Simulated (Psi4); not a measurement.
# UM06-2X/def2-SVPD run of C2H2FSi (SMILES C#C[SiH]F)

What is the vertical doublet–quartet gap of C2H2FSi at UM06-2X/def2-SVPD? 

The calculation is run with Psi4 1.11.

**1. The system as given**

C2H2FSi: 6 atoms, total charge 0, spin state doublet. As SMILES, `C#C[SiH]F`. The coordinates come from a PBE0-D4/def2-TZVP relaxation.

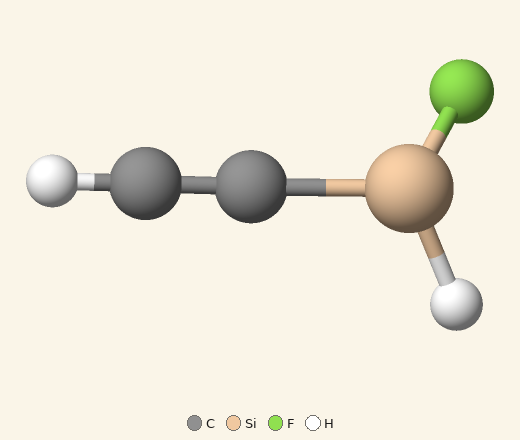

The structure, seen from a chosen angle (carbon grey, silicon light orange, fluorine green, hydrogen white).

**2. The energy at UM06-2X/def2-SVPD**

The input, input.inp:

```
memory 2200 MB

molecule geom {
  0 2
  C      0.118100    -0.680000    -1.605700
  C      0.120400    -0.213700    -0.490100
  Si     0.338300     0.466700     1.168800
  F     -0.478000    -0.412300     2.226800
  H      0.100300    -1.089200    -2.590300
  H     -0.157100     1.864400     1.244300
  symmetry c1
  no_reorient
  no_com
}

set basis def2-SVPD
set reference uks
set puream true
set e_convergence 1e-09
set d_convergence 1e-08
set scf_type pk
set dft_radial_points 99
set dft_spherical_points 590
set maxiter 100

energy("m06-2x")
```

On the command line:

```console
$ psi4 input.inp input.out -n 1
```

input.out:

```text
[...]
  Running in c1 symmetry.
[...]
  Nuclear repulsion =  130.576000701221858
[...]
  Multiplicity = 2
[...]
  Nalpha       = 19
  Nbeta        = 18
[...]
    Number of basis functions: 103
[...]
   @UKS iter   1:  -466.20403659050913   -5.88384e-01   5.50017e-03 ADIIS/DIIS
[...]
   @UKS iter  15:  -466.38978684771206   -4.03588e-12   3.39738e-09 DIIS
[...]
   @S^2 Observed:                7.537807962E-01
[...]
    Orbital Energies [Eh]
    ---------------------
    Alpha Occupied:
       1A    -67.087350     2A    -25.258549     3A    -10.582475
       4A    -10.557877     5A     -5.616825     6A     -3.933169
       7A     -3.929463     8A     -3.927018     9A     -1.318640
      10A     -0.852537    11A     -0.677457    12A     -0.621624
      13A     -0.561775    14A     -0.554524    15A     -0.541950
      16A     -0.448392    17A     -0.383687    18A     -0.372085
      19A     -0.271495
    Alpha Virtual:
      20A     -0.003015    21A      0.029417    22A      0.038822
      23A      0.064488    24A      0.076852    25A      0.091295
[...]
  @UKS Final Energy:  -466.38978684771206
   => Energetics <=
    Nuclear Repulsion Energy =            130.5760007012218580
    One-Electron Energy =                -902.5840635939539425
    Two-Electron Energy =                 326.0675714281853175
    DFT Exchange-Correlation Energy =     -20.4492953831652180
    Empirical Dispersion Energy =           0.0000000000000000
    VV10 Nonlocal Energy =                  0.0000000000000000
    Total Energy =                       -466.3897868477120596
  UHF NO Occupations:
  HONO-2 :   17  A 1.9997672
  HONO-1 :   18  A 1.9986429
[...]
 Multipole Moments:
 ------------------------------------------------------------------------------------
     Multipole            Electronic (a.u.)      Nuclear  (a.u.)        Total (a.u.)
 ------------------------------------------------------------------------------------
 L = 1.  Multiply by 2.5417464519 to convert [e a0] to [Debye]
 Dipole X            :         -3.1451005            3.4173807            0.2722803
 Dipole Y            :          3.5125766           -3.3332879            0.1792887
 Dipole Z            :        -43.0900267           42.4878463           -0.6021803
 Magnitude           :                                                    0.6847643
[...]
```

Run time: 55 s. Hardware: 1 thread of AMD EPYC 9R45 (Zen 5), shared host; peak memory 0.98 GiB.

**3. The quartet**

The input, job.json:

```json
{
 "schema_name": "qcschema_input",
 "schema_version": 1,
 "molecule": {
  "schema_name": "qcschema_molecule",
  "schema_version": 2,
  "symbols": ["C", "C", "Si", "F", "H", "H"],
  "geometry": [0.22317666, -1.28501376, -3.03433324, 0.22752303, -0.40383447, -0.92615477, 0.63929435, 0.88193518, 2.20871189, -0.90328909, -0.77913408, 4.20804213, 0.18953953, -2.05828969, -4.89495758, -0.29687597, 3.52320539, 2.35138622],
  "molecular_charge": 0,
  "molecular_multiplicity": 4,
  "fix_symmetry": "c1"
 },
 "driver": "energy",
 "model": {
  "method": "m06-2x",
  "basis": "def2-SVPD"
 },
 "keywords": {
  "reference": "uks",
  "puream": true,
  "e_convergence": 1e-09,
  "d_convergence": 1e-08,
  "scf_type": "pk",
  "dft_radial_points": 99,
  "dft_spherical_points": 590,
  "maxiter": 100,
  "scf_properties": ["MAYER_INDICES", "DIPOLE", "QUADRUPOLE"]
 }
}
```

On the command line:

```console
$ psi4 --qcschema job.json -n 1 --memory 2200MB
```

stdout:

```text
[...]
  Running in c1 symmetry.
[...]
  Nuclear repulsion =  130.576000817599208
[...]
  Multiplicity = 4
[...]
  Nalpha       = 20
  Nbeta        = 17
[...]
    Number of basis functions: 103
[...]
   @UKS iter   1:  -465.78029890273041   -1.64648e-01   7.15387e-03 ADIIS/DIIS
[...]
   @UKS iter  24:  -466.19793413214308   -2.30784e-11   7.87603e-09 DIIS
[...]
   @S^2 Observed:                3.760408429E+00
[...]
    Orbital Energies [Eh]
    ---------------------
    Alpha Occupied:
       1A    -67.075468     2A    -25.245342     3A    -10.605285
       4A    -10.602318     5A     -5.603325     6A     -3.920260
       7A     -3.916251     8A     -3.913672     9A     -1.307830
      10A     -0.921388    11A     -0.688401    12A     -0.635445
      13A     -0.568464    14A     -0.545056    15A     -0.537054
      16A     -0.465267    17A     -0.445673    18A     -0.427653
      19A     -0.269484    20A     -0.176438
    Alpha Virtual:
      21A      0.007946    22A      0.038250    23A      0.063092
      24A      0.070648    25A      0.081381    26A      0.120837
[...]
  @UKS Final Energy:  -466.19793413214308
   => Energetics <=
    Nuclear Repulsion Energy =            130.5760008175992084
    One-Electron Energy =                -902.2596062289564998
    Two-Electron Energy =                 325.9292209849596702
    DFT Exchange-Correlation Energy =     -20.4435497057453794
    Empirical Dispersion Energy =           0.0000000000000000
    VV10 Nonlocal Energy =                  0.0000000000000000
    Total Energy =                       -466.1979341321430752
  UHF NO Occupations:
  HONO-2 :   18  A 1.0000000
  HONO-1 :   19  A 1.0000000
[...]
 Multipole Moments:
 ------------------------------------------------------------------------------------
     Multipole            Electronic (a.u.)      Nuclear  (a.u.)        Total (a.u.)
 ------------------------------------------------------------------------------------
 L = 1.  Multiply by 2.5417464519 to convert [e a0] to [Debye]
 Dipole X            :         -0.1248924            0.3634083            0.2385158
 Dipole Y            :         -1.1346636            1.1874886            0.0528250
 Dipole Z            :          3.0638123           -3.9704923           -0.9066800
 Magnitude           :                                                    0.9390149
 L = 2.  Multiply by 1.3450342976 to convert [e a0^2] to [Debye ang]
 Quadrupole XX       :        -36.8012649           13.4865847          -23.3146802
 Quadrupole XY       :        -11.0552840           10.8389250           -0.2163591
[...]
```

The result, in JSON:

```text
{
 "driver": "energy",
 "model": {
  "method": "m06-2x",
  "basis": "def2-SVPD"
 },
 "success": true,
 "return_result": -466.1979341321431,
 "properties": {
  "calcinfo_nbasis": 103,
  "calcinfo_nmo": 103,
  "calcinfo_nalpha": 20,
  "calcinfo_nbeta": 17,
  "calcinfo_natom": 6,
  "nuclear_repulsion_energy": 130.5760008175992,
  "return_energy": -466.1979341321431,
  "scf_one_electron_energy": -902.2596062289565,
  "scf_two_electron_energy": 325.92922098495967,
  "scf_xc_energy": -20.44354970574538,
  "scf_dipole_moment": [0.2385158437819806, 0.052824961249837266, -0.9066800174826808],
  "scf_total_energy": -466.1979341321431,
  "scf_iterations": 24
 }
}
```

Wall time 86 s (1 thread of AMD EPYC 9R45 (Zen 5), shared host); peak memory 0.97 GiB.

**4. Summary of results**

At UM06-2X/def2-SVPD:

| quantity | value |
| --- | --- |
| doublet: total energy | -466.38979 Eh |
| doublet: dipole moment | 1.74 D |
| doublet: HOMO energy (highest over α and β) | -7.39 eV |
| doublet: LUMO energy (lowest over α and β) | -2.60 eV |
| doublet: ⟨S²⟩ | 0.754 |
| quartet: total energy | -466.19793 Eh |
| quartet: dipole moment | 2.39 D |
| quartet: HOMO energy (highest over α and β) | -4.80 eV |
| quartet: LUMO energy (lowest over α and β) | -4.57 eV |
| quartet: ⟨S²⟩ | 3.760 |
| vertical energy of the quartet above the doublet | 5.221 eV |

In words: At this shape the quartet lies 5.22 eV (120 kcal/mol) above the doublet. With no_com the log's rotational constants are taken about the origin, not the centre of mass, so they aren't the molecule's.
